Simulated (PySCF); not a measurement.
**Geometry relaxation of C2H7NZn**

The run: geometry relaxation of C2H7NZn, SMILES C[CH2][Zn][NH2]. Method and program: PBE0-D3(BJ)/def2-SVPD geometry optimisation, gas phase (PySCF 2.14.0).

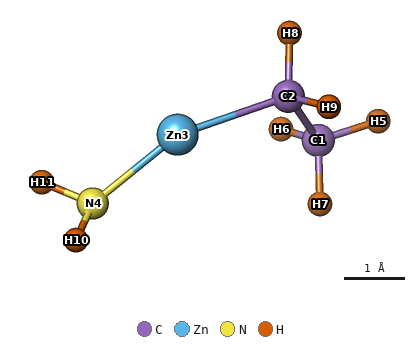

The input geometry (ball-and-stick view, seen at a tilt; atoms are numbered from 1 in the order of the input). Sticks mark near contacts. Bond lengths as drawn: C–C 1.53 Å, C–H 1.09 Å, C–Zn 2.03 Å, H–N 1.01 Å and N–Zn 1.87 Å.

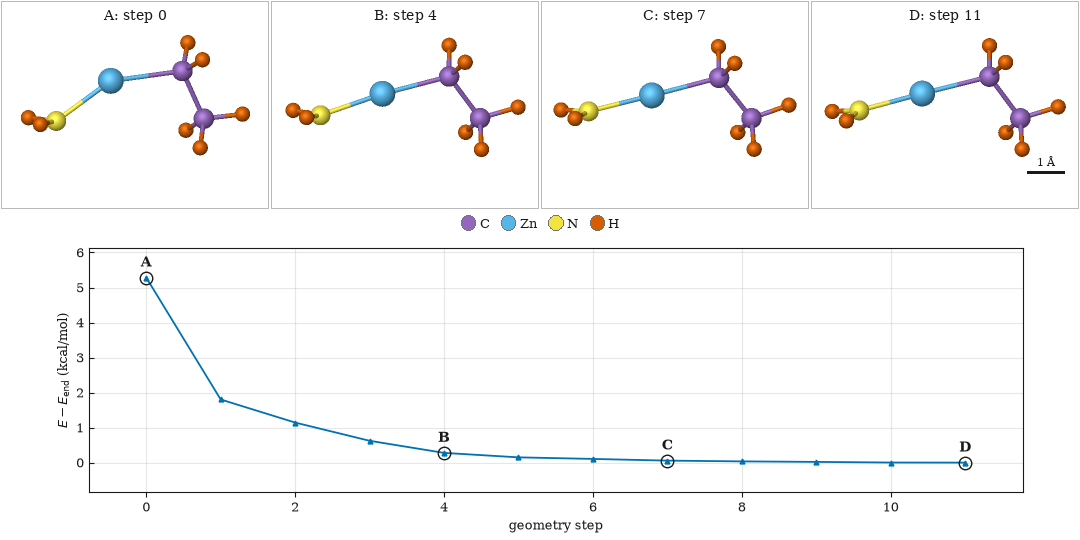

Frames of the relaxation (ball-and-stick view, seen at a tilt) above the curves, on which the letters mark them (steps are counted from 0).

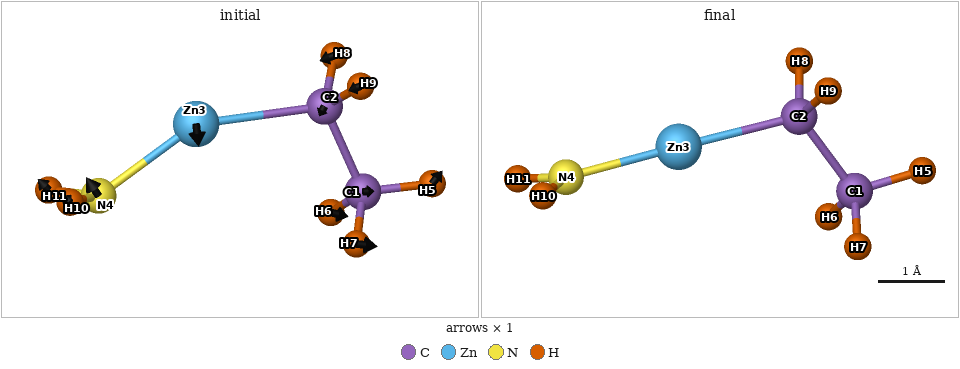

Before (left) and after (right) the relaxation, at one scale (ball-and-stick view, seen at a tilt). The black arrows give the displacements, at true length. The largest moves after the best rigid fit, 0.36 Å, are those of Zn3 and N4. Largest moves by element: Zn 0.36 Å, N 0.36 Å, H 0.34 Å, C 0.18 Å. Among the contacts that change: C2–Zn3 2.032 → 1.939 Å, Zn3–N4 1.867 → 1.821 Å, C1–H5 1.092 → 1.103 Å. Among the angles that change: C2–Zn3–N4 151.2° → 179.1°, Zn3–N4–H11 119.2° → 125.0°, C1–C2–Zn3 109.3° → 114.8°. Over 11 geometry steps the energy falls by 5.28 kcal/mol. Largest force component: 0.92 eV/Å at the start, 0.017 eV/Å at the end. (Atoms are counted from 1 in the order of the input.)

The input and output of the run follow.

**Input**
```
{"job": {"xc": "PBE0", "basis": "def2-SVPD", "d3": "d3bj", "grid": 2, "kind": "geom"}, "charge": 0, "multiplicity": 1}
C      0.924673    -0.535812    -1.261897
C      1.236732     0.235011     0.017795
Zn    -0.486239     0.547381     1.049110
N     -2.315438     0.271801     1.299726
H      1.844169    -0.726790    -1.819510
H      0.254106     0.026565    -1.909438
H      0.461680    -1.496855    -1.044075
H      1.727585     1.171567    -0.241936
H      1.948057    -0.336989     0.612228
H     -2.641069    -0.200587     2.133018
H     -2.954257     1.044708     1.164981
```

The first line tells a small driver script what to run in PySCF; the rest is the geometry in Å.

Command:
```bash
OMP_NUM_THREADS=1 python <driver script> task.json out
```

**Output**
```
step   0  E = -1913.82573189  max force = 0.017901
step   1  E = -1913.83127954  max force = 0.007954
step   2  E = -1913.83232992  max force = 0.003840
step   3  E = -1913.83315907  max force = 0.004714
step   4  E = -1913.83371035  max force = 0.003028
step   5  E = -1913.83391334  max force = 0.001245
step   6  E = -1913.83398477  max force = 0.000807
step   7  E = -1913.83406183  max force = 0.002147
step   8  E = -1913.83409672  max force = 0.001003
step   9  E = -1913.83412016  max force = 0.000462
step  10  E = -1913.83414872  max force = 0.000726
step  11  E = -1913.83415262  max force = 0.000326
optimisation converged
```

**Trajectory as extended XYZ (Å, eV, eV/Å), 10 of the 12 frames kept, from step=0 to step=11**
```
11
Properties=species:S:1:pos:R:3:forces:R:3 step=0 energy=-52077.85077
C     0.9247   -0.5358   -1.2619    0.0755   0.2423   0.4177
C     1.2367    0.2350    0.0178   -0.9205   0.1164   0.3765
Zn   -0.4862    0.5474    1.0491    0.3118  -0.5421  -0.8343
N    -2.3154    0.2718    1.2997    0.4431   0.2395   0.1739
H     1.8442   -0.7268   -1.8195    0.2362  -0.1151  -0.2629
H     0.2541    0.0266   -1.9094   -0.2546   0.0843  -0.2895
H     0.4617   -1.4969   -1.0441   -0.1944  -0.3330  -0.0472
H     1.7276    1.1716   -0.2419    0.1511   0.4184   0.0648
H     1.9481   -0.3370    0.6122    0.2173  -0.1157   0.3743
H    -2.6411   -0.2006    2.1330    0.0237  -0.2090   0.1776
H    -2.9543    1.0447    1.1650   -0.0893   0.2140  -0.1508
11
Properties=species:S:1:pos:R:3:forces:R:3 step=1 energy=-52078.00173
C     0.9753   -0.5475   -1.2981    0.1170   0.0826   0.1211
C     1.1831    0.2179    0.0109   -0.4090   0.0234   0.1295
Zn   -0.5586    0.4383    0.9239    0.2142  -0.2121  -0.3460
N    -2.3477    0.3035    1.3592    0.1143   0.1973   0.2102
H     1.9308   -0.7025   -1.8223    0.0229  -0.0429  -0.0843
H     0.3122   -0.0058   -1.9853   -0.0546  -0.0212  -0.0734
H     0.5343   -1.5380   -1.1258   -0.0450  -0.0633  -0.0507
H     1.6525    1.1893   -0.1992   -0.0101   0.1010   0.0767
H     1.8877   -0.3310    0.6522    0.0072   0.0083   0.1209
H    -2.6218   -0.1402    2.2305    0.0384  -0.0906  -0.0103
H    -2.9479    1.1160    1.2541    0.0047   0.0176  -0.0937
11
Properties=species:S:1:pos:R:3:forces:R:3 step=2 energy=-52078.03031
C     0.9866   -0.5519   -1.3082    0.1269   0.0586   0.0680
C     1.1563    0.2117    0.0110   -0.0876  -0.0161  -0.0256
Zn   -0.5644    0.4171    0.8958   -0.0894  -0.1488  -0.1627
N    -2.3373    0.3204    1.3777    0.0715   0.1755   0.1975
H     1.9510   -0.6969   -1.8230   -0.0075  -0.0085  -0.0151
H     0.3270   -0.0216   -2.0108   -0.0138  -0.0050  -0.0034
H     0.5528   -1.5511   -1.1557   -0.0114  -0.0045  -0.0032
H     1.6138    1.1964   -0.1732    0.0001   0.0183   0.0111
H     1.8520   -0.3248    0.6756    0.0060  -0.0014   0.0184
H    -2.6031   -0.1336    2.2467   -0.0009  -0.0159  -0.0571
H    -2.9347    1.1344    1.2642    0.0060  -0.0522  -0.0278
11
Properties=species:S:1:pos:R:3:forces:R:3 step=4 energy=-52078.06787
C     1.0673   -0.5700   -1.3576   -0.0218  -0.0517  -0.0922
C     1.0760    0.1719   -0.0214    0.1557   0.0052  -0.0200
Zn   -0.6582    0.3360    0.8089   -0.1377  -0.0173   0.0128
N    -2.3519    0.4036    1.4897    0.0652   0.0573   0.0559
H     2.0735   -0.6555   -1.8027   -0.0109   0.0259   0.0481
H     0.4333   -0.0704   -2.1073    0.0243   0.0125   0.0398
H     0.6768   -1.5956   -1.2625    0.0224   0.0310   0.0297
H     1.4967    1.1850   -0.1447   -0.0036  -0.0328  -0.0243
H     1.7478   -0.3335    0.6946   -0.0078  -0.0017  -0.0407
H    -2.6100   -0.0815    2.3405   -0.0513   0.0124  -0.0262
H    -2.9514    1.2100    1.3626   -0.0343  -0.0407   0.0171
11
Properties=species:S:1:pos:R:3:forces:R:3 step=5 energy=-52078.07339
C     1.0938   -0.5773   -1.3739   -0.0362  -0.0400  -0.0628
C     1.0546    0.1568   -0.0359    0.0523   0.0135   0.0267
Zn   -0.6928    0.3144    0.7867   -0.0314   0.0057   0.0070
N    -2.3539    0.4386    1.5327    0.0640   0.0371   0.0279
H     2.1144   -0.6383   -1.7872   -0.0017   0.0104   0.0189
H     0.4716   -0.0839   -2.1362    0.0114   0.0076   0.0160
H     0.7220   -1.6100   -1.2916    0.0119   0.0107   0.0144
H     1.4647    1.1753   -0.1473   -0.0040  -0.0120  -0.0112
H     1.7197   -0.3412    0.6907   -0.0060  -0.0028  -0.0145
H    -2.6276   -0.0667    2.3655   -0.0333  -0.0092  -0.0172
H    -2.9665    1.2323    1.3964   -0.0271  -0.0209  -0.0052
11
Properties=species:S:1:pos:R:3:forces:R:3 step=6 energy=-52078.07534
C     1.0998   -0.5823   -1.3785   -0.0247  -0.0112  -0.0110
C     1.0506    0.1516   -0.0404   -0.0068   0.0098   0.0293
Zn   -0.6999    0.3129    0.7834    0.0144   0.0069  -0.0038
N    -2.3471    0.4606    1.5527    0.0415   0.0301   0.0273
H     2.1244   -0.6358   -1.7815    0.0033  -0.0016  -0.0035
H     0.4811   -0.0895   -2.1433   -0.0001   0.0014  -0.0019
H     0.7338   -1.6165   -1.2965    0.0015  -0.0032   0.0010
H     1.4592    1.1704   -0.1518    0.0004   0.0007  -0.0023
H     1.7142   -0.3453    0.6878   -0.0010  -0.0021   0.0013
H    -2.6415   -0.0657    2.3648   -0.0144  -0.0194  -0.0170
H    -2.9746    1.2396    1.4033   -0.0140  -0.0114  -0.0194
11
Properties=species:S:1:pos:R:3:forces:R:3 step=7 energy=-52078.07743
C     1.0988   -0.5895   -1.3788   -0.0028   0.0277   0.0569
C     1.0540    0.1487   -0.0418   -0.0596   0.0047   0.0185
Zn   -0.6961    0.3217    0.7873    0.0540   0.0009  -0.0206
N    -2.3293    0.4942    1.5763   -0.0858  -0.0083   0.1104
H     2.1242   -0.6420   -1.7788    0.0065  -0.0143  -0.0263
H     0.4807   -0.0957   -2.1423   -0.0132  -0.0080  -0.0215
H     0.7343   -1.6230   -1.2905   -0.0112  -0.0169  -0.0158
H     1.4656    1.1651   -0.1592    0.0067   0.0112   0.0079
H     1.7175   -0.3492    0.6851    0.0058   0.0003   0.0164
H    -2.6647   -0.0745    2.3455    0.0557   0.0327  -0.0981
H    -2.9850    1.2442    1.3972    0.0437  -0.0300  -0.0278
11
Properties=species:S:1:pos:R:3:forces:R:3 step=9 energy=-52078.07902
C     1.0861   -0.5887   -1.3689    0.0019   0.0053   0.0135
C     1.0651    0.1546   -0.0340   -0.0041   0.0066   0.0063
Zn   -0.6789    0.3340    0.7961    0.0028  -0.0025  -0.0060
N    -2.3223    0.4930    1.5651    0.0129   0.0238   0.0173
H     2.1041   -0.6554   -1.7864    0.0004  -0.0034  -0.0049
H     0.4617   -0.0933   -2.1271   -0.0037  -0.0032  -0.0034
H     0.7113   -1.6185   -1.2738   -0.0040  -0.0028  -0.0034
H     1.4835    1.1678   -0.1570    0.0032   0.0001  -0.0036
H     1.7307   -0.3460    0.6895    0.0016  -0.0038   0.0000
H    -2.6614   -0.0840    2.3226   -0.0076  -0.0171  -0.0024
H    -2.9800    1.2366    1.3740   -0.0033  -0.0029  -0.0136
11
Properties=species:S:1:pos:R:3:forces:R:3 step=10 energy=-52078.07980
C     1.0783   -0.5939   -1.3621    0.0075   0.0087   0.0168
C     1.0720    0.1555   -0.0300    0.0015   0.0005  -0.0014
Zn   -0.6687    0.3477    0.8022    0.0122   0.0086  -0.0248
N    -2.3073    0.5202    1.5750    0.0260  -0.0017  -0.0007
H     2.0925   -0.6696   -1.7873   -0.0005  -0.0026  -0.0026
H     0.4515   -0.0978   -2.1179   -0.0036  -0.0025  -0.0031
H     0.6971   -1.6207   -1.2596   -0.0043  -0.0027  -0.0027
H     1.4974    1.1649   -0.1600    0.0032  -0.0010  -0.0027
H     1.7374   -0.3478    0.6917    0.0032  -0.0022  -0.0011
H    -2.6654   -0.0959    2.2909   -0.0373  -0.0158   0.0288
H    -2.9848    1.2374    1.3574   -0.0080   0.0106  -0.0063
11
Properties=species:S:1:pos:R:3:forces:R:3 step=11 energy=-52078.07990
C     1.0714   -0.5946   -1.3568    0.0074   0.0010   0.0018
C     1.0807    0.1585   -0.0267    0.0063   0.0008  -0.0093
Zn   -0.6580    0.3548    0.8082   -0.0168  -0.0087   0.0035
N    -2.3023    0.5205    1.5734   -0.0050   0.0016   0.0133
H     2.0811   -0.6782   -1.7916   -0.0015  -0.0001   0.0025
H     0.4406   -0.0973   -2.1088    0.0000  -0.0015   0.0004
H     0.6846   -1.6189   -1.2486   -0.0013   0.0007  -0.0003
H     1.5106    1.1652   -0.1629    0.0001  -0.0027   0.0002
H     1.7486   -0.3473    0.6910   -0.0023   0.0014   0.0004
H    -2.6778   -0.0973    2.2800    0.0124  -0.0076  -0.0015
H    -2.9795    1.2346    1.3429    0.0008   0.0151  -0.0111
```

**Results in brief**

- outcome: converged
- total energy: −1913.834153 hartree
- dipole moment: 0.09 D
- point group: C1
- hardware: 1 CPU thread, shared host
- wall time: 3.6 min
- peak memory: 0.65 GiB

Hardware: one thread of Arm Neoverse N1. The machine was shared with other jobs.
